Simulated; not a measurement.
# H-terminated Si(111) with 1 oxygen atom in back bonds of a 2×2 cell: bands and core levels, part 2 of 4

Aim: core-level components, unfolded bands and work function of H-terminated Si(111) with 1 oxygen atom in back bonds of a 2×2 cell.

DFT, PBE, plane-wave PAW, scalar-relativistic; PAW set soft_1.

So far: Set-up; Relaxation.

**2. Relaxation (continued)**

Relaxation path:

```csv
step,energy less that of the first step (eV),largest force component (eV/Å)
1,0.0000,21.5484
2,-5.3309,9.4790
3,-7.0564,2.5983
4,-7.4130,0.5381
5,-7.5355,0.2596
6,-7.5912,0.2252
7,-7.6078,0.1638
8,-7.6116,0.0714
9,-7.6119,0.0817
10,-7.6128,0.0190
11,-7.6128,0.0190
```

The run keeps the 2 symmetry operations that it works with, so distortions that break them were not tested.

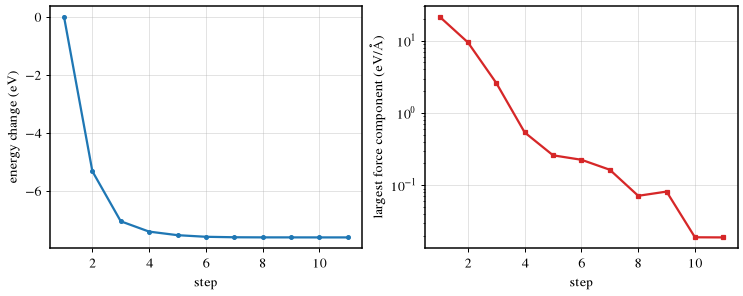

Energy and largest force along the relaxation.

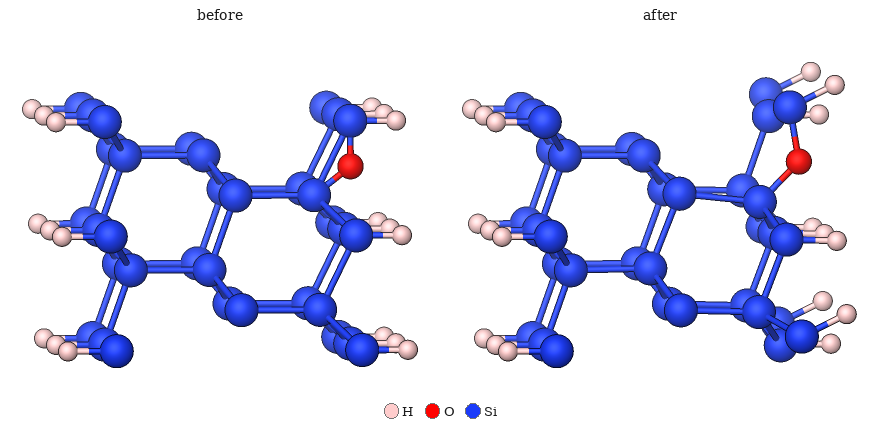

The structure before and after the relaxation, drawn at the same scale.

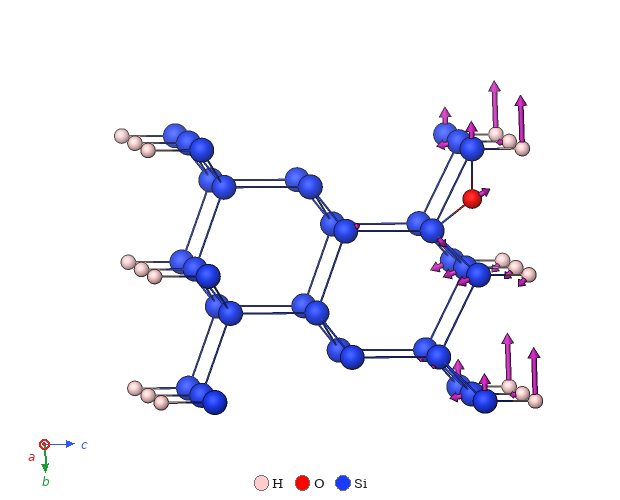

Displacements in the relaxation, exaggerated; the longest in the cell stands for 1.07 Å. Some periodic images of atoms are drawn too.

The atoms that moved most (Å):

```csv
atom,dx,dy,dz,length
H1,0.000,-1.065,-0.036,1.066
Si6,0.000,-0.401,-0.011,0.402
Si8,0.042,0.123,-0.293,0.321
Si9,-0.042,0.123,-0.293,0.321
Si7,0.000,0.055,-0.283,0.288
O5,0.000,-0.138,0.251,0.286
Si10,0.000,0.202,0.173,0.266
H3,0.065,0.164,-0.162,0.239
```

The relaxed structure:

```cif
data_structure
_symmetry_space_group_name_H-M 'P 1'
_symmetry_Int_Tables_number 1
_cell_length_a 7.6792
_cell_length_b 7.6792
_cell_length_c 24.1838
_cell_angle_alpha 90.000
_cell_angle_beta 90.000
_cell_angle_gamma 60.000
_cell_volume 1235.05
loop_
_atom_site_label
_atom_site_type_symbol
_atom_site_fract_x
_atom_site_fract_y
_atom_site_fract_z
_atom_site_occupancy
H1 H 0.08007 0.83987 0.70904 1
H2 H 0.49896 0.00207 0.70431 1
H3 H 0.99610 0.52468 0.70387 1
H4 H 0.47922 0.52468 0.70387 1
O5 O 0.90824 0.18352 0.66461 1
Si6 Si 0.03018 0.93964 0.65346 1
Si7 Si 0.49583 0.00833 0.64221 1
Si8 Si 0.99624 0.51845 0.64177 1
Si9 Si 0.48531 0.51845 0.64177 1
Si10 Si 0.81814 0.36372 0.61623 1
Si11 Si 0.32910 0.34179 0.61014 1
Si12 Si 0.82622 0.84343 0.60775 1
Si13 Si 0.33035 0.84343 0.60775 1
Si14 Si 0.83740 0.32520 0.51683 1
Si15 Si 0.33269 0.33462 0.51267 1
Si16 Si 0.83199 0.83393 0.51115 1
Si17 Si 0.33408 0.83393 0.51115 1
Si18 Si 0.16606 0.16774 0.47976 1
Si19 Si 0.66620 0.16774 0.47976 1
Si20 Si 0.16642 0.66717 0.47949 1
Si21 Si 0.67014 0.65972 0.48051 1
Si22 Si 0.16667 0.16667 0.38223 1
Si23 Si 0.66667 0.16667 0.38223 1
Si24 Si 0.16667 0.66667 0.38223 1
Si25 Si 0.66667 0.66667 0.38223 1
Si26 Si 0.00000 0.00000 0.34982 1
Si27 Si 0.50000 0.00000 0.34982 1
Si28 Si 0.00000 0.50000 0.34982 1
Si29 Si 0.50000 0.50000 0.34982 1
H30 H 0.00000 0.00000 0.28945 1
H31 H 0.50000 0.00000 0.28945 1
H32 H 0.00000 0.50000 0.28945 1
H33 H 0.50000 0.50000 0.28945 1
```

Numbers from this step:

- free energy: -15953.2591 eV
- Fermi energy: 0.1115 eV
- symmetry operations: 2
- gap on the k-mesh: 1.116 eV
- ionisation potential, upper face: 5.011 eV
- upper vacuum level less the lowest empty level (Kohn–Sham affinity): 3.895 eV
- ionisation potential, lower face: 4.727 eV

The relaxation ends 231 meV an atom lower, with a largest force component of 0.019 eV/Å on the free atoms.

**3. Layer-resolved bands, DOS and potential**

This is the main run. States are solved along the surface zone's path and weighed by where they lie along the normal, since photoemission sees the top layers. The cell holds 4 small cells, so the bands are unfolded.

Contents of input.yaml:

```yaml
crystal:
  lattice:
    - [7.6791796437, 0.0, 0.0]
    - [3.8395898218, 6.6503646517, 0.0]
    - [0.0, 0.0, 24.1837769138]
  atoms:
    - { symbol: H, position: [0.0800660869, -0.1601321737, 0.7090408844] }
    - { symbol: H, position: [0.4989649552, 0.0020700896, 0.7043079909] }
    - { symbol: H, position: [-0.0039046807, 0.5246846414, 0.703867776] }
    - { symbol: H, position: [0.4792200393, 0.5246846414, 0.703867776] }
    - { symbol: O, position: [0.9082381953, 0.1835236095, 0.6646067182] }
    - { symbol: Si, position: [0.0301777458, -0.0603554916, 0.6534577348] }
    - { symbol: Si, position: [0.4958327791, 0.0083344418, 0.6422122417] }
    - { symbol: Si, position: [-0.0037594824, 0.5184498734, 0.6417724367] }
    - { symbol: Si, position: [0.485309609, 0.5184498734, 0.6417724367] }
    - { symbol: Si, position: [0.8181389082, 0.3637221835, 0.6162337799] }
    - { symbol: Si, position: [0.3291029164, 0.3417941672, 0.6101390573] }
    - { symbol: Si, position: [0.8262204654, 0.8434275488, 0.607749216] }
    - { symbol: Si, position: [0.3303519858, 0.8434275488, 0.607749216] }
    - { symbol: Si, position: [0.8373994853, 0.3252010294, 0.5168267991] }
    - { symbol: Si, position: [0.332691267, 0.3346174659, 0.5126684765] }
    - { symbol: Si, position: [0.8319898674, 0.833929207, 0.5111468338] }
    - { symbol: Si, position: [0.3340809257, 0.833929207, 0.5111468338] }
    - { symbol: Si, position: [0.1660649085, 0.1677389128, 0.4797603539] }
    - { symbol: Si, position: [0.6661961786, 0.1677389128, 0.4797603539] }
    - { symbol: Si, position: [0.1664157847, 0.6671684305, 0.4794888339] }
    - { symbol: Si, position: [0.6701424349, 0.6597151303, 0.4805132281] }
    - { symbol: Si, position: [0.1666666665, 0.166666667, 0.382229501] }
    - { symbol: Si, position: [0.6666666665, 0.166666667, 0.382229501] }
    - { symbol: Si, position: [0.1666666665, 0.666666667, 0.382229501] }
    - { symbol: Si, position: [0.6666666665, 0.666666667, 0.382229501] }
    - { symbol: Si, position: [0.0, 0.0, 0.349821288] }
    - { symbol: Si, position: [0.5, 0.0, 0.349821288] }
    - { symbol: Si, position: [0.0, 0.5, 0.349821288] }
    - { symbol: Si, position: [0.5, 0.5, 0.349821288] }
    - { symbol: H, position: [0.0, 0.0, 0.289450239] }
    - { symbol: H, position: [0.5, 0.0, 0.289450239] }
    - { symbol: H, position: [0.0, 0.5, 0.289450239] }
    - { symbol: H, position: [0.5, 0.5, 0.289450239] }
kpoints:
  mp_grid: { grid: [3, 3, 1] }
scf:
  occupations: { method: fermi_dirac, width: 0.02 }
  n_extra_bands: 35
hamiltonian:
  xc: pbe
  pseudopotentials: { kind: paw, paw: { folder: soft_1 } }
output:
  forces: true
  write_potential: true
  volumetric_format: []
  dos:
    projected:
      site_lists:
        adsorbate: [0, 4, 1, 2, 3]
        layer_1: [5, 6, 7, 8]
        layer_2: [9, 10, 11, 12]
        layer_3: [13, 14, 15, 16]
        middle: [17, 18, 19, 20]
        other_layers: [21, 22, 23, 24, 25, 26, 27, 28, 29, 30, 31, 32]
    de: 0.05
    e_range: [-30, 12]
    method: { smearing: { sigma: 0.12, scheme: gaussian } }
  eigenstates:
    kpoints:
      - [0.33333333, -0.33333333, 0.0]
      - [0.25, -0.375, 0.0]
      - [0.16666667, -0.41666667, 0.0]
      - [0.08333333, -0.45833333, 0.0]
      - [0.0, 0.5, 0.0]
      - [-0.08333333, 0.45833333, 0.0]
      # [... 29 more points ...]
      - [0.25, 0.5, 0.0]
      - [0.29166667, -0.41666667, 0.0]
    e_range: [-8.0, 6.0]
    unfold:
      supercell_matrix: [[2, 0, 0], [0, 2, 0], [0, 0, 1]]
      layers:
        axis: 3
        edges: [0.12405, 0.425426, 0.425526, 0.575805, 0.575905, 0.874438]
efield:
  axis: 3
  dipole_correction: true
```

The run is started by

```
> dft run input.yaml --threads 4 --pin off --max-ram 11264MiB --backend cpu --events-out ev --progress --plain --runs-dir out
```

Numbers of over 12 decimals in the logs are rounded to 6 here.

Output:

```text
[...]
Crystal: 33 atoms, lattice volume = 1235.050 Å³
Basis set: ecut = 420 eV, 24063 PW (Γ), exchange–correlation on 108×108×324 points (8 copies of the dense FFT grid, shifted against one another)
Bands: 90, of which v1, the nominal top of the filled ones, is band 55 counted from 1 (54 counted from 0)
Symmetry: 2 space group operations
[...]
k-points: 4 of 9 (time reversal used)
[...]
SCF iter   1: F=—  HF=-15959.598598 eV  |F-HF|=—  |Δ(HF+E_count)|=         —  Δρ=4.44e-2  dr2=2.24e1  ethr=3.10e-3  p=0.000 e·Å  D=2.06e-7 V/Å  ΔV_dip=-0.00 eV  dr2_dipole=4.94e-2  V_vac-E_F(+/−)=6.37/6.37 eV  ⟨swp⟩=9.0  Hψ=2265  notcnv=0  defer=63
[...]
SCF iter  11: F=-15953.259125 eV  HF=-15953.259125 eV  |F-HF|=3.79e-9  |Δ(HF+E_count)|=   1.56e-7  Δρ=8.72e-7  dr2=1.55e-8  ethr=9.09e-11  p=-0.080 e·Å  D=-1.18e-2 V/Å  ΔV_dip=0.28 eV  dr2_dipole=4.42e-14  V_vac-E_F(+/−)=4.45/4.17 eV  ⟨swp⟩=27.8  Hψ=4192  notcnv=0
SCF 1 converged in 11 iterations: F = -15953.259125 eV  dr2 = 1.55e-8
[...]
NSCF: frozen V_eff on 37 k-points
efield: sawtooth ramp at fractional position 0.9492 (kept from the solve that this one continues, or follows in the run), width 0.1000; the density the first Hamiltonian is built on has a dipole p = -0.080 e·Å; the dipole correction subtracts the counter field D = -1.18e-2 V/Å, which shifts the + side's vacuum level by +0.28 eV against the − side's; the planar-averaged density in the ramp window peaks in size at 1.5e-6 e/Å³
[...]
SCF converged after 11 iterations
Free energy (F): -15953.259125 eV
[...]
Internal energy: -15953.259125 eV  (E = F + TS)
E sigma→0 (E₀):  -15953.259125 eV
Fermi energy:    0.111731 eV
Dipole field:    D = -0.011756 V/Å  (p = -0.080242 e·Å, saw-weighted, corrected)
Work function:   Φ+ = 4.4521 eV   Φ− = 4.1677 eV
[...]
--- Forces (eV/Å), atoms counted from 1 ---
  atom   1  H      0.00000000    -0.00691256     0.00272970
  atom   2  H     -0.00000000     0.00039622    -0.00054935
  atom   3  H     -0.00144191    -0.00063482    -0.00177582
  atom   4  H      0.00144191    -0.00063482    -0.00177582
  atom   5  O     -0.00000000     0.01891941     0.00032144
  atom   6  Si     0.00000000    -0.00901307    -0.00173087
  atom   7  Si    -0.00000000     0.00084444     0.00215888
  atom   8  Si    -0.00110413    -0.00156229     0.00297663
  atom   9  Si     0.00110413    -0.00156229     0.00297663
  atom  10  Si    -0.00000000     0.00276011     0.00102044
  atom  11  Si     0.00000000    -0.00012045    -0.00443619
  atom  12  Si    -0.00099711    -0.00240599    -0.00104619
  atom  13  Si     0.00099711    -0.00240599    -0.00104619
  atom  14  Si    -0.00000000     0.00210173     0.00109058
  atom  15  Si     0.00000000    -0.00126592     0.00020559
  atom  16  Si     0.00220898     0.00039411     0.00148193
  atom  17  Si    -0.00220898     0.00039411     0.00148193
  atom  18  Si     0.00240396     0.00112981    -0.00260642
  atom  19  Si    -0.00240396     0.00112981    -0.00260642
  atom  20  Si     0.00000000    -0.00120129    -0.00004817
  atom  21  Si    -0.00000000     0.00047632    -0.00220948
  atom  22  Si    -0.04159922     0.07411356    -0.08940358
  atom  23  Si     0.04159922     0.07411356    -0.08940358
  atom  24  Si     0.00000000    -0.00360609    -0.14785879
  atom  25  Si     0.00000000    -0.14797173     0.02859942
  atom  26  Si     0.00000000    -0.00644427     0.84714984
  atom  27  Si    -0.00000000     0.02930311     0.93079818
  atom  28  Si    -0.00563813    -0.00678802     0.80719833
  atom  29  Si     0.00563813    -0.00678802     0.80719833
  atom  30  H     -0.00000000     0.00155256    -0.77292460
  atom  31  H      0.00000000    -0.02192330    -0.76310557
  atom  32  H      0.00625019     0.00680660    -0.77744547
  atom  33  H     -0.00625019     0.00680660    -0.77744547
  max |Σ_I F_I| component: 3.01e-5 eV/Å
--- Band table (eV) ---
  k-point 0: bands = [... 51 lower, -1.0722, -0.9021, -0.5199, -0.4476, 0.6686, 0.7730, 0.8122, 1.1575, ... 31 higher]
  k-point 1: bands = [... 51 lower, -1.5804, -1.4792, -0.9922, -0.5056, 0.8623, 1.1831, 1.6049, 1.6220, ... 31 higher]
  k-point 2: bands = [... 51 lower, -1.6406, -1.4927, -1.2573, -0.8978, 0.9334, 1.4647, 1.5678, 1.6982, ... 31 higher]
  k-point 3: bands = [... 51 lower, -1.6952, -1.6583, -1.5870, -1.1636, 1.5667, 2.0351, 2.1031, 2.2078, ... 31 higher]
```

The job ended after 77 s (4 threads of AMD EPYC 9B45 (Zen 5), shared host; peak memory 4.4 GiB; 4.9 min of CPU time).

Numbers from this step:

```yaml
fermi_energy: 0.1117 eV
zero_of_energy: valence-band maximum
share_of_occupied_states_in_no_projected_shell: 0.0125 of the occupied states in the window
```

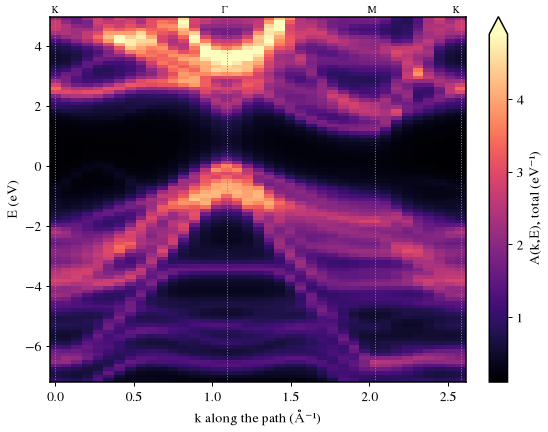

A(k,E), total over k along the path and E. Zero: valence-band maximum.

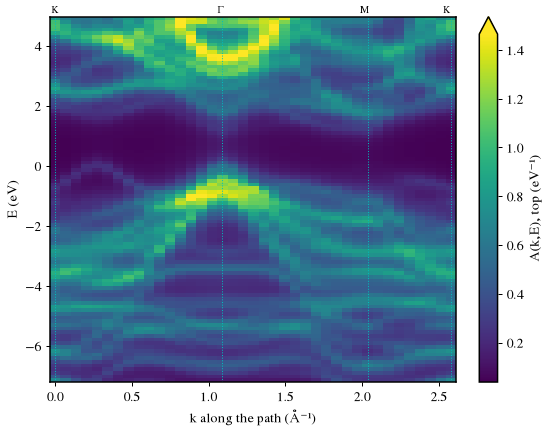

A(k,E), top over k along the path and E. Zero: valence-band maximum.

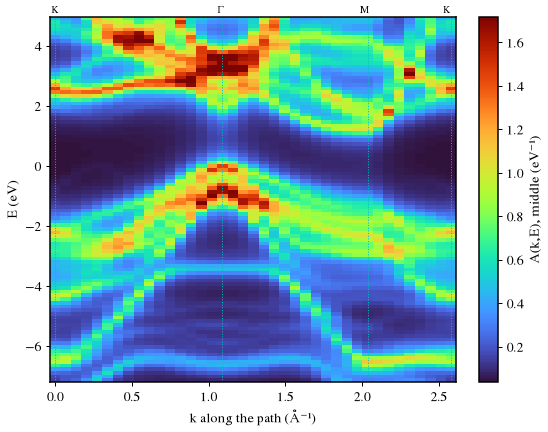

A(k,E), middle over k along the path and E. Zero: valence-band maximum.

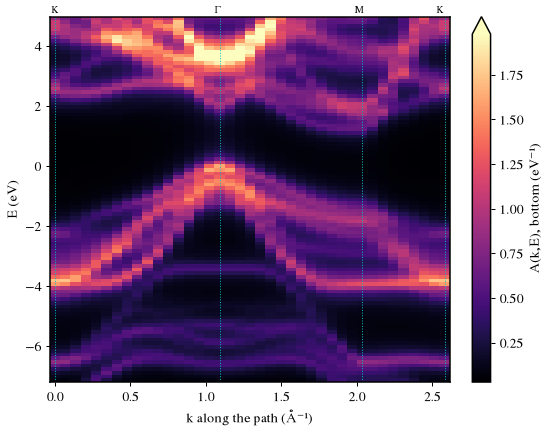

A(k,E), bottom over k along the path and E. Zero: valence-band maximum.

Peaks of A(k,E) at the labelled points: for each region the eleven nearest the zero at most, each over 6 % of that point's highest, less those above the energy where the solved bands run out; weight and spread sum the levels within three half widths or 0.3 eV, so near peaks share levels. Peaks of the spectral function, the first 40 of 118 rows:

```csv
point,weight on,E (eV),A (1/eV),weight near the peak,rms spread of levels (eV)
K,total,-6.52,2.068,1.813,0.177
K,total,-5.3,0.816,0.79,0.293
K,total,-4.32,2.189,2.617,0.324
K,total,-3.86,2.905,3.502,0.336
K,total,-2.86,1.982,2.325,0.378
K,total,-2.22,2.409,2.322,0.283
K,total,-0.74,0.381,0.273,0.25
K,total,2.54,3.385,3.067,0.255
K,total,4.72,2.757,2.8,0.206
K,top,-5.3,0.576,0.703,0.292
K,top,-4.74,0.818,0.798,0.337
K,top,-4.34,0.547,0.727,0.319
K,top,-3.6,0.934,0.93,0.304
K,top,-2.84,0.804,0.702,0.282
K,top,-2.16,0.591,0.513,0.313
K,top,-1.24,0.262,0.263,0.325
K,top,-0.72,0.241,0.215,0.249
K,top,2.56,0.876,0.831,0.281
K,top,4.62,1.044,1.105,0.227
K,top,4.72,1.046,1.084,0.216
K,middle,-6.52,0.912,0.798,0.175
K,middle,-4.34,0.999,0.741,0.201
K,middle,-3.36,0.443,0.569,0.364
K,middle,-2.8,0.665,0.865,0.365
K,middle,-2.2,1.175,0.918,0.179
K,middle,2.54,1.485,1.301,0.242
K,middle,4.74,0.613,0.59,0.198
K,bottom,-6.54,0.811,0.521,0.077
K,bottom,-3.86,1.772,1.703,0.276
K,bottom,-2.26,0.683,0.555,0.241
K,bottom,2.56,1.024,0.934,0.241
K,bottom,4.74,1.099,1.125,0.2
Γ,total,-6.6,1.408,0.929,0.1
Γ,total,-5.88,1.03,1.189,0.278
Γ,total,-5.32,1.31,1.189,0.278
Γ,total,-4.62,0.711,0.373,0.126
Γ,total,-3.42,1.515,1.085,0.242
Γ,total,-0.78,4.16,4.526,0.262
Γ,total,-0.06,3.756,3.841,0.259
Γ,total,2.04,2.386,2.707,0.302
```

The DOS has structure finer than the step of the table below, so its rows give means over 2 eV, whole bins alone (the curve runs from -21.9 to 4.68 eV). Peaks (eV: height): total -2.7: 23.9, 2.8: 20.8, 3.6: 23.8, 4.3: 34.6; Si 3p -2.7: 19.7, -1.6: 17.4, -1.2: 17.2, 4.3: 17.8; Si 3s -9.6: 8.62, -9.3: 8.48, -8.7: 6.23, -6.5: 7.57; H 1s -6.5: 1.69, -5.4: 1.83, -3.9: 3.54, -2.7: 2.34; O 2p -9.9: 0.779, -5.3: 1.66, -4.6: 3.23, -2.6: 0.689.

DOS against E, zero at the valence-band maximum; means over each step; values in states/eV/cell:

```csv
E (eV),total,Si 3p,Si 3s,H 1s,O 2p,O 2s
-20,1.00,0.149,0.103,0.00105,0.0138,0.726
-18,0,0,0,0,0,0
-16,0,0,0,0,0,0
-14,0,0,0,0,0,0
-12,0.748,0.0949,0.626,0.0151,0.00316,9.9e-4
-10,7.21,1.63,5.03,0.258,0.231,0.00909
-8,6.46,1.89,3.77,0.470,0.252,0.0259
-6,8.65,3.96,3.07,0.911,0.566,0.0320
-4,11.3,7.65,1.04,1.53,0.959,0.0130
-2,17.1,14.9,0.629,0.906,0.403,0.0125
0,2.51,2.28,0.0367,0.0249,0.107,0.00361
2,10.4,5.87,2.38,0.376,0.0628,0.0356
```

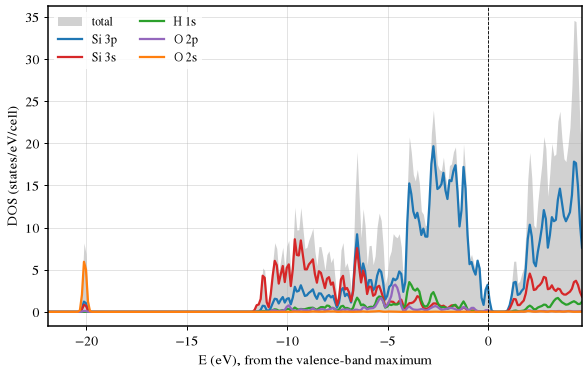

DOS, plotted against E.

This run's widths, added to any smearing of the DOS itself: Gaussian 0.6 eV, Lorentzian 0.1 eV plus 0.05 an eV of depth. Intensity against binding energy, zero at the valence-band maximum; values in % of the maximum within 13 eV:

```csv
binding energy (eV),21.2 eV,150 eV,1253.6 eV,1486.7 eV,9251.7 eV
0,7.53,14.3,8.45,7.42,2.30
2,47.6,82.4,60.3,53.8,20.6
4,71.7,71.5,48.8,45.0,25.6
6,44.5,58.3,71.3,69.6,61.6
8,26.6,42.8,72.5,71.9,68.3
10,22.3,43.0,85.7,85.5,84.6
12,-,5.02,11.1,11.1,11.1
14,-,1.56,2.42,2.38,2.13
16,-,1.62,1.83,1.75,1.29
18,-,4.40,3.92,3.63,2.00
20,-,49.6,41.1,37.8,18.3
```

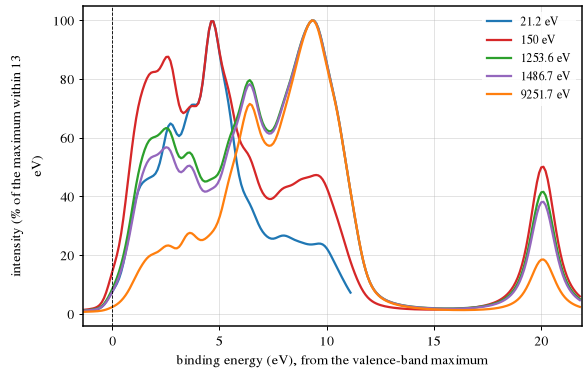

Intensity against binding energy.

Maxima picked by a test of local sharpness, so broad peaks and shoulders can be missing; peaks within 0.45 eV of a curve's cut are left out. Valence peaks, by row:

```csv
photon energy (eV),binding energy (eV),height (% of the maximum within 13 eV),main shell,its share (%)
21.2,7.991,26.67,O 2p,45.17
21.2,4.691,100,O 2p,71.89
21.2,2.741,64.87,H 1s,45.37
150,20.09,50.24,O 2s,93.64
150,9.491,47.28,Si 3s,57.59
150,4.641,100,O 2p,67.23
150,2.591,87.71,Si 3p,69.55
1254,20.09,41.67,O 2s,91.66
1254,9.341,100,Si 3s,91.78
1254,6.391,79.64,Si 3s,79.32
1254,3.591,55,Si 3p,58.32
1254,2.541,63.32,Si 3p,72.78
1487,20.09,38.26,O 2s,91.29
1487,9.341,100,Si 3s,92.93
1487,6.391,78.24,Si 3s,81.87
1487,3.591,50.51,Si 3p,55
1487,2.541,56.77,Si 3p,70.24
9252,20.09,18.57,O 2s,86.27
9252,9.341,100,Si 3s,98.56
9252,6.441,71.55,Si 3s,96.09
9252,3.641,27.59,Si 3s,79.96
9252,2.591,23.29,Si 3s,66.54
```

(Continued in part 3 of 4.)

[Logs are printed without paths, hosts, clocks, repeated set-up lines and the standing remarks that a program may print on its own settings, such as how far it seeks lower states.]

[Hosts, paths, dates, database ids (printed as entryN), source tags and the programs' standing remarks are cut or masked in the printed files.]

[Maps of the electrostatic potential energy from the program leave out the sawtooth potential of an applied field or a dipole correction, so their vacuum need not be flat; work functions include it.]
